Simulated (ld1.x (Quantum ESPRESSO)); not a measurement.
**Thulium: generating and testing a PAW potential**

Do these settings give a usable potential? It is generated, then checked for transferability, scattering, ghosts and hardness.

Program: ld1.x (Quantum ESPRESSO) 7.5. Reference atom: LDA (PW92), scalar-relativistic, spherical and spin-unpolarised. All values are calculated.

## (1) Starting point

Typed settings, in words:

```json
{"element": "thulium (Tm, Z = 69)", "type": "PAW", "frozen core": "[Kr] 4d10 5s2", "valence charge": "21", "reference configuration": "4f12 5p6 5d1 6s2 6p0", "partial waves": "6s (bound): rcut 3.05, rcutus 3.65 bohr; 6s channel at 2.8 Ry: rcut 3.05, rcutus 3.65 bohr; 5p (bound): rcut 1.90, rcutus 2.10 bohr; 6p (bound, empty): rcut 1.90, rcutus 2.10 bohr; 5d (bound): rcut 1.95, rcutus 2.40 bohr; 5d channel at 1.5 Ry: rcut 1.95, rcutus 2.40 bohr; 4f (bound): rcut 0.75, rcutus 0.80 bohr; 4f channel at 0.8 Ry: rcut 0.75, rcutus 0.80 bohr", "local potential": "all-electron potential smoothed inside 3.60 bohr (lloc = -2)", "core correction": "Bessel-smoothed model core inside 0.60 bohr", "augmentation charge": "PSQ, inside the norm-conserving radii"}
```

The nodes and maxima of the atom's own shells, from an earlier all-electron run, set the scale for the radii.

All-electron outer shells of the reference configuration (LDA (PW92), scalar-relativistic, ld1.x):

| shell | level (eV) | outermost node (bohr) | outermost maximum (bohr) |
| --- | --- | --- | --- |
| 4d | -178.80 | 0.24 | 0.50 |
| 5s | -57.80 | 0.59 | 1.08 |
| 5p | -30.51 | 0.63 | 1.24 |
| 4f | -9.76 | – | 0.49 |
| 6s | -4.64 | 1.46 | 3.09 |
| 5d | -2.14 | 0.71 | 1.87 |
| 6p | -1.39 | 1.78 | 4.39 |

## (2) The generation run

Input file Tm.in:

```
 &input
   title='Tm', zed=69., rel=1, dft='PW', iswitch=3,
   config='[Xe] 4f12 5d1 6s2 6p0',
   nld=4, rlderiv=3.95, eminld=-4.0, emaxld=5.0, deld=0.02
 /
 &inputp
   pseudotype=3, lpaw=.true., tm=.true., lloc=-2, rcloc=3.60,
   nlcc=.true., new_core_ps=.true., rcore=0.60,
   which_augfun='PSQ', rmatch_augfun_nc=.true.,
   file_pseudopw='Tm.UPF', file_wfcaegen='ae.wfc', file_wfcncgen='nc.wfc', file_beta='beta', file_chi='chi', file_wfcusgen='us.wfc'
 /
8
6S  1  0   2.00   0.00  3.05  3.65  0.0
6S  1  0   0.00   2.80  3.05  3.65  0.0
5P  2  1   6.00   0.00  1.90  2.10  0.0
6P  3  1   0.00   0.00  1.90  2.10  0.0
5D  3  2   1.00   0.00  1.95  2.40  0.0
5D  3  2   0.00   1.50  1.95  2.40  0.0
4F  4  3  12.00   0.00  0.75  0.80  0.0
4F  4  3   0.00   0.80  0.75  0.80  0.0
 &test
   configts(1)='4f12 5p6 5d1 6s2 6p0'
 /
```

Launch:

```console
ld1.x < Tm.in > Tm.out
```

Output in Tm.out (without the banner and most projector matrices):

```text
     Program LD1 v.7.5
     --------------------------- All-electron run ----------------------------

     Tm
     scalar relativistic calculation

     atomic number is 69.00
     dft =PW   lsd =0 sic =0 latt =0  beta=0.20 tr2=1.0E-14
     Exchange-correlation= PW
                           (   1   4   0   0   0   0   0)
     mesh =1269 r(mesh) = 101.07810 a.u. xmin = -7.00 dx = 0.01250
     1 Ry =  13.60569312 eV, c = 137.03599908

     n l     nl                  e(Ry)          e(Ha)          e(eV)
     1 0     1S 1( 2.00)     -4354.4899     -2177.2449    -59245.8530
     2 0     2S 1( 2.00)      -735.1988      -367.5994    -10002.8886
     2 1     2P 1( 6.00)      -649.4331      -324.7165     -8835.9870
     3 0     3S 1( 2.00)      -165.6567       -82.8283     -2253.8736
     3 1     3P 1( 6.00)      -139.6903       -69.8452     -1900.5835
     4 0     4S 1( 2.00)       -33.0371       -16.5186      -449.4928
     4 1     4P 1( 6.00)       -24.4912       -12.2456      -333.2192
     3 2     3D 1(10.00)      -107.5733       -53.7867     -1463.6098
     5 0     5S 1( 2.00)        -4.2481        -2.1240       -57.7983
     5 1     5P 1( 6.00)        -2.2423        -1.1211       -30.5076
     4 2     4D 1(10.00)       -13.1414        -6.5707      -178.7976
     4 3     4F 1(12.00)        -0.7172        -0.3586        -9.7585
     5 2     5D 1( 1.00)        -0.1573        -0.0787        -2.1407
     6 0     6S 1( 2.00)        -0.3407        -0.1703        -4.6354
     6 1     6P 1( 0.00)        -0.1022        -0.0511        -1.3905

     final scf error:  4.7E-15 reached in  31 iterations

     Etot =  -27117.686314 Ry,  -13558.843157 Ha, -368954.918190 eV

     Ekin =   29472.218689 Ry,   14736.109345 Ha,  400989.963139 eV
     Encl =  -66638.780111 Ry,  -33319.390056 Ha, -906666.792283 eV
     Eh   =   10601.470315 Ry,    5300.735158 Ha,  144240.351764 eV
     Exc  =    -552.595207 Ry,    -276.297604 Ha,   -7518.440810 eV

     normalization and overlap integrals

     s(1S/1S) =  1.000000  <r> =   0.0200  <r2> =    0.0005  r(max) =   0.0126
     s(2S/2S) =  1.000000  <r> =   0.0849  <r2> =    0.0085  r(max) =   0.0718
     s(2P/2P) =  1.000000  <r> =   0.0754  <r2> =    0.0069  r(max) =   0.0588
     s(3S/3S) =  1.000000  <r> =   0.2212  <r2> =    0.0559  r(max) =   0.2026
     s(3P/3P) =  1.000000  <r> =   0.2205  <r2> =    0.0563  r(max) =   0.2001
     s(4S/4S) =  1.000000  <r> =   0.4977  <r2> =    0.2797  r(max) =   0.4623
     s(4P/4P) =  1.000000  <r> =   0.5281  <r2> =    0.3174  r(max) =   0.4860
     s(3D/3D) =  1.000000  <r> =   0.2000  <r2> =    0.0469  r(max) =   0.1638
     s(5S/5S) =  1.000000  <r> =   1.2128  <r2> =    1.6573  r(max) =   1.0815
     s(5P/5P) =  1.000000  <r> =   1.4389  <r2> =    2.3607  r(max) =   1.2410
     s(4D/4D) =  1.000000  <r> =   0.5702  <r2> =    0.3775  r(max) =   0.4983
     s(4F/4F) =  1.000000  <r> =   0.7580  <r2> =    0.7640  r(max) =   0.4921
     s(5D/5D) =  1.000000  <r> =   2.8457  <r2> =   10.2454  r(max) =   1.8746
     s(6S/6S) =  1.000000  <r> =   3.7026  <r2> =   15.6356  r(max) =   3.0907
     s(6P/6P) =  1.000000  <r> =   5.3628  <r2> =   33.3055  r(max) =   4.3859

     ------------------------ End of All-electron run ------------------------

     --------------------- Generating PAW atomic setup --------------------

      Generating local potential from pseudized AE potential:
      Matching radius rcloc =   3.6000
      Enforcing V''(0)=0 (lloc=-2)

      Local pseudo, rcloc= 3.636 Estimated cut-off energy=     2.36 Ry

      Computing core charge for nlcc:

       r > 0.60 : true rho core
      Core charge pseudized with two Bessel functions
      Integrated core pseudo-charge :  28.32
      Wfc-us  6S rcutus= 3.636  Estimated cut-off energy=     3.55 Ry
      Wfc-us  6S rcutus= 3.636  Estimated cut-off energy=     3.72 Ry
      Wfc-us  5P rcutus= 2.098  Estimated cut-off energy=    19.08 Ry
      Wfc-us  6P rcutus= 2.098  Estimated cut-off energy=    34.21 Ry
      Wfc-us  5D rcutus= 2.377  Estimated cut-off energy=    19.97 Ry
      Wfc-us  5D rcutus= 2.377  Estimated cut-off energy=    31.06 Ry
      Wfc-us  4F rcutus= 0.791  Estimated cut-off energy=   249.50 Ry
      Wfc-us  4F rcutus= 0.791  Estimated cut-off energy=   257.04 Ry

     Required augmentation: PSQ   radius:    3.650000

     Q pseudized with Bessel functions
     Expected ecutrho=    1057.3213 due to l1=  3   l2=  3

     Estimated PAW energy = -860.511653 Ryd

     The PAW screened D coefficients
     0.36571     0.62523     0.00000     0.00000     0.00000     0.00000
     0.00000     0.00000
     0.62523     0.22938     0.00000     0.00000     0.00000     0.00000
     0.00000     0.00000
     0.00000     0.00000    -3.82887    -0.87643     0.00000     0.00000
     0.00000     0.00000
     0.00000     0.00000    -0.87643    -0.37124     0.00000     0.00000
     0.00000     0.00000
     0.00000     0.00000     0.00000     0.00000    -0.96755    -0.83124
     0.00000     0.00000
     0.00000     0.00000     0.00000     0.00000    -0.83124    -0.93047
     0.00000     0.00000
     0.00000     0.00000     0.00000     0.00000     0.00000     0.00000
   -23.58649   -13.18266
     0.00000     0.00000     0.00000     0.00000     0.00000     0.00000
   -13.18266    -9.31150

     The PAW descreened D coefficients (US)
    -0.19532     0.10081     0.00000     0.00000     0.00000     0.00000
     0.00000     0.00000
     0.10081    -3.68443     0.00000     0.00000     0.00000     0.00000
     0.00000     0.00000
     0.00000     0.00000    -3.63251    -0.84911     0.00000     0.00000
     0.00000     0.00000
     0.00000     0.00000    -0.84911    -0.54360     0.00000     0.00000
     0.00000     0.00000
     0.00000     0.00000     0.00000     0.00000    -0.91416    -0.79728
     0.00000     0.00000
     0.00000     0.00000     0.00000     0.00000    -0.79728    -0.93376
     0.00000     0.00000
     0.00000     0.00000     0.00000     0.00000     0.00000     0.00000
   -22.31734   -12.37145
     0.00000     0.00000     0.00000     0.00000     0.00000     0.00000
   -12.37145    -8.78766

     ------------------- End of pseudopotential generation -------------------

     [... the all-electron block is printed once more ...]


     Computing logarithmic derivative in   3.94387
     Computing logarithmic derivative in   3.94387
     Computing the partial wave expansion
     R is outside the sphere for l=    0 j= 0.00
     R is outside the sphere for l=    0 j= 0.00
     R is outside the sphere for l=    1 j= 0.00
     R is outside the sphere for l=    1 j= 0.00
     R is outside the sphere for l=    2 j= 0.00
     R is outside the sphere for l=    2 j= 0.00
     R is outside the sphere for l=    3 j= 0.00
     R is outside the sphere for l=    3 j= 0.00

     ---------------------- Testing the pseudopotential ----------------------

     Tm
     scalar relativistic calculation

     atomic number is 69.00   valence charge is 21.00
     dft = SLA  PW   NOGX NOGC   lsd =0 sic =0 latt =0  beta=0.20 tr2=1.0E-14
     mesh =1269 r(mesh) = 101.07810 xmin = -7.00 dx = 0.01250

     n l     nl             e AE (Ry)        e PS (Ry)    De AE-PS (Ry)
     4 3     4F   1(12.00)       -0.71724       -0.71724        0.00001
     2 1     5P   1( 6.00)       -2.24227       -2.24227        0.00000
     3 2     5D   1( 1.00)       -0.15734       -0.15734        0.00000
     1 0     6S   1( 2.00)       -0.34069       -0.34070        0.00000
     3 1     6P   1( 0.00)       -0.10220       -0.10220        0.00000

     eps = 7.9E-15  iter =  5

     Etot =  -27117.686314 Ry,  -13558.843157 Ha, -368954.918190 eV
     Etotps =  -860.511655 Ry,    -430.255828 Ha,  -11707.857511 eV

     Ekin =     747.285246 Ry,     373.642623 Ha,   10167.333731 eV
     Encl =   -1406.129741 Ry,    -703.064870 Ha,  -19131.369742 eV
     Ehrt =     350.928034 Ry,     175.464017 Ha,    4774.619140 eV
     Ecxc =    -552.595195 Ry,    -276.297597 Ha,   -7518.440640 eV
     (Ecc =    -110.249021 Ry,     -55.124510 Ha,   -1500.014341 eV)

     ---------------------- End of pseudopotential test ----------------------
```

It took 4 s on 1 thread of Neoverse-V1, shared host. This counts the later configuration tests of the new file too.

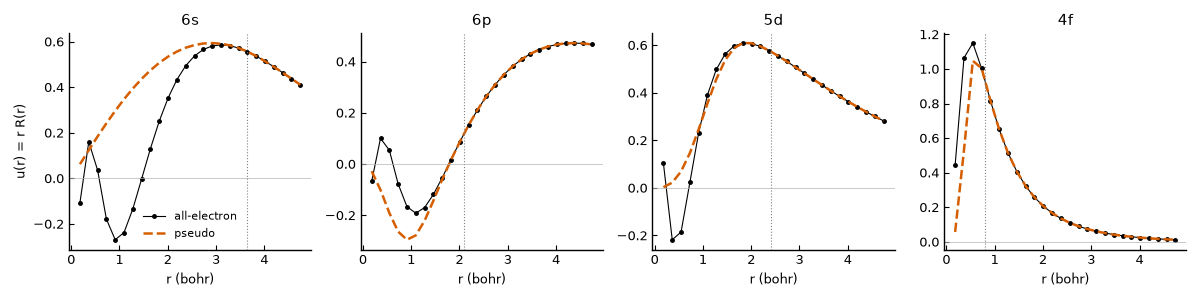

All-electron and pseudo partial waves (6s, 6p, 5d, 4f), with the matching radii dotted. The curves join 26 sampled radii, too few to resolve the innermost nodes.

(Continued in part 2 of 2.)
